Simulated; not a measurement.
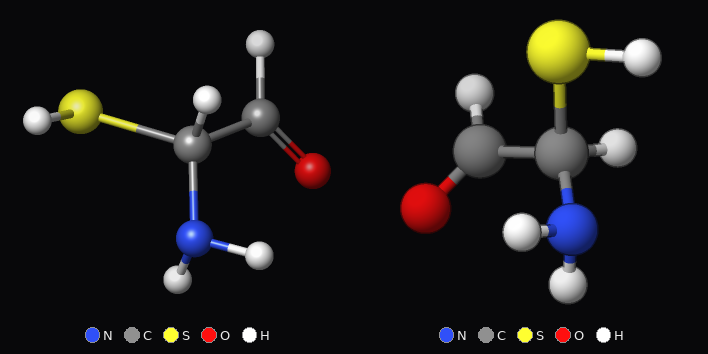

The same structure drawn twice, from different directions.

Give the formula.

C2H5NOS, 10 atoms: 2 carbon, 5 hydrogen, 1 nitrogen, 1 oxygen and 1 sulfur.

Give a SMILES string for it.

N[C@H](S)C=O

The parts below concern this one geometry. Atoms keep their numbers from picture to picture. The computed structure is the end point of a PBE0-D4/def2-TZVP optimisation. No frequency run is at hand to confirm it as a minimum.

Geometry

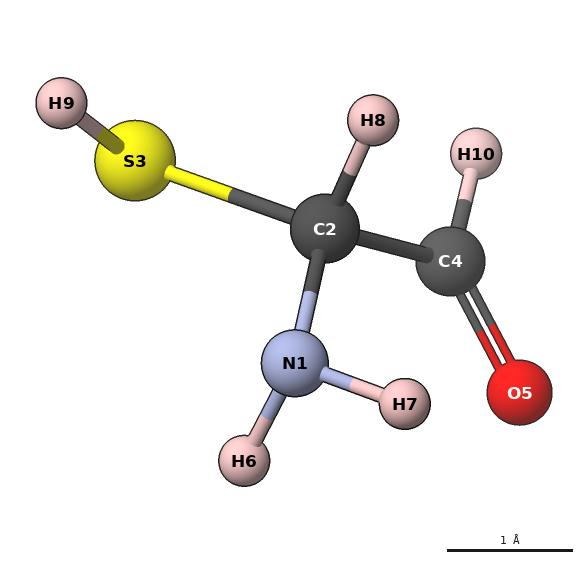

No frequency run is at hand to confirm it as a minimum.

How are the neighbours of atom 2 arranged?

C2 has 4 neighbours (N1 at 1.43, S3 at 1.82, C4 at 1.52, H8 at 1.10 Å); the arrangement is tetrahedral.

What is the geometry at C4?

C4 has 3 neighbours (C2 at 1.52, O5 at 1.20, H10 at 1.11 Å); the arrangement is trigonal planar.

Describe the coordination of atom 1.

N1 has 3 neighbours (C2 at 1.43, H6 at 1.01, H7 at 1.02 Å); the arrangement is trigonal pyramidal.

What is the geometry at S3?

S3 has 2 neighbours (C2 at 1.82, H9 at 1.34 Å); the arrangement is bent.

What is the dihedral angle S3–C2–C4–O5?

124° in size, that is anticlinal.

Dipole moment

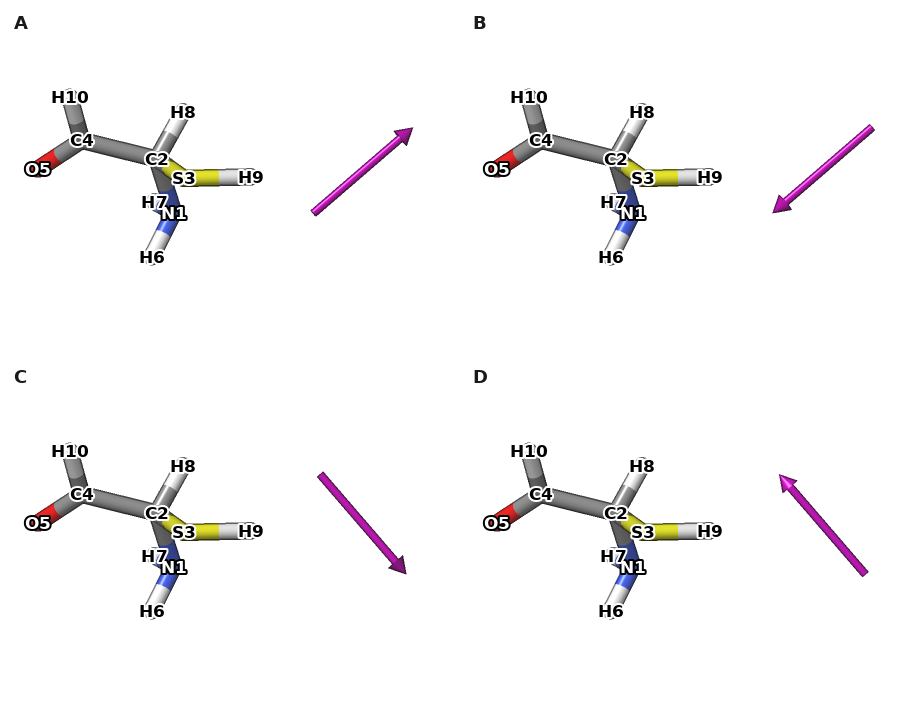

The same molecule four times, each with an arrow. No frequency run is at hand to confirm it as a minimum. Level of theory: RKS ωB97M-V/def2-TZVPP.

Which arrow points along the dipole moment, from the negative to the positive end?

A. The dipole moment is 1.75 D; it points from the side of O5 to the side of H8, H9 (the outermost atoms at the two ends).

Levels of theory compared

No frequency run is at hand to confirm it as a minimum. Program: an electronic-structure code.

Compare HOMO energy (eV), HOMO–LUMO gap (eV) at these levels: B3LYP-D4/def2-TZVPP; PBE-D4/def2-TZVPP; PBE0-D4/def2-TZVPP; r2SCAN-D4/def2-TZVPP; ωB97M-V/def2-TZVPP; ωB97X-V/def2-TZVPP.

```tsv
level	HOMO energy (eV)	HOMO–LUMO gap (eV)
B3LYP-D4/def2-TZVPP	−7.01	5.46
PBE-D4/def2-TZVPP	−5.81	3.39
PBE0-D4/def2-TZVPP	−7.23	5.97
r2SCAN-D4/def2-TZVPP	−6.10	3.91
ωB97M-V/def2-TZVPP	−9.54	10.51
ωB97X-V/def2-TZVPP	−9.66	10.76
```

Charges

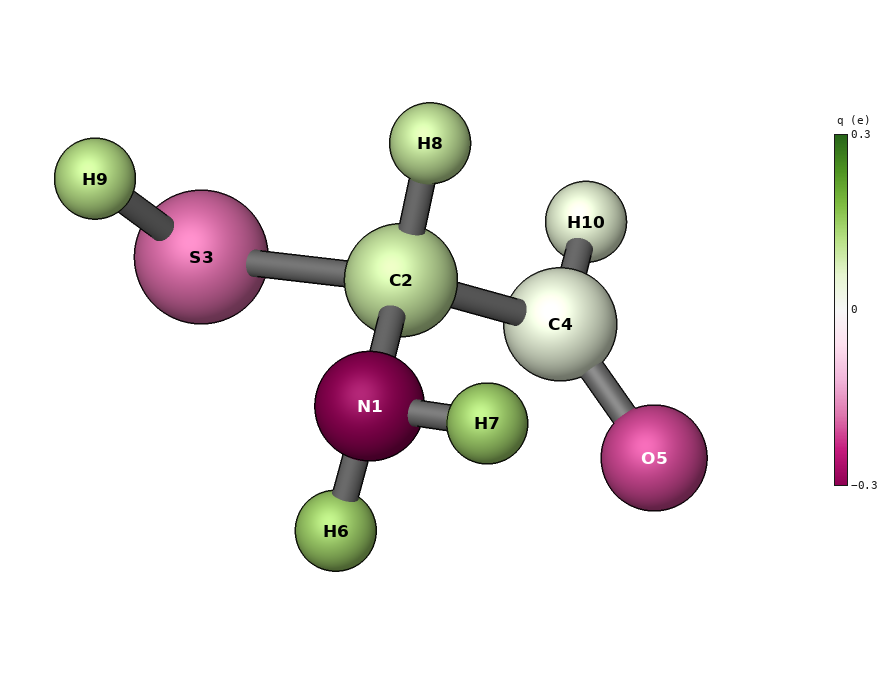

Atoms are coloured by their Mulliken charges. No frequency run is at hand to confirm it as a minimum. Method: RKS PBE-D4/def2-TZVPP.

Which atom carries the highest charge (most positive or least negative)?

H6, H7 (0.14 e).

And the lowest?

N1 (−0.30 e).

Give the Mulliken charges atom by atom.

```tsv
atom	value (e)
N1	−0.30
C2	0.10
S3	−0.19
C4	0.04
O5	−0.21
H6	0.14
H7	0.14
H8	0.10
H9	0.12
H10	0.05
```

Mulliken values depend strongly on the basis set and can even reverse the polarity of a bond.

Wall times with 10 atoms in the input: PBE-D4/def2-TZVPP single point, 1.8 s; PBE0-D4/def2-TZVPP single point, 2.1 s; B3LYP-D4/def2-TZVPP single point, 3.1 s; r2SCAN-D4/def2-TZVPP single point, 3.1 s; wB97X-V/def2-TZVPP single point, 4.6 s; wB97M-V/def2-TZVPP single point, 6.5 s; PBE0-D4/def2-TZVP relaxation, 41 s. They ran on 4 threads of AMD EPYC 7B13. Launch command: `dft run in.yaml --threads 4 --pin off --events-out ev --progress --plain --max-ram 10444MiB`. The times give a sense of scale, and aren't a controlled comparison. The hosts were shared, so the times are rough. The program was a development build.
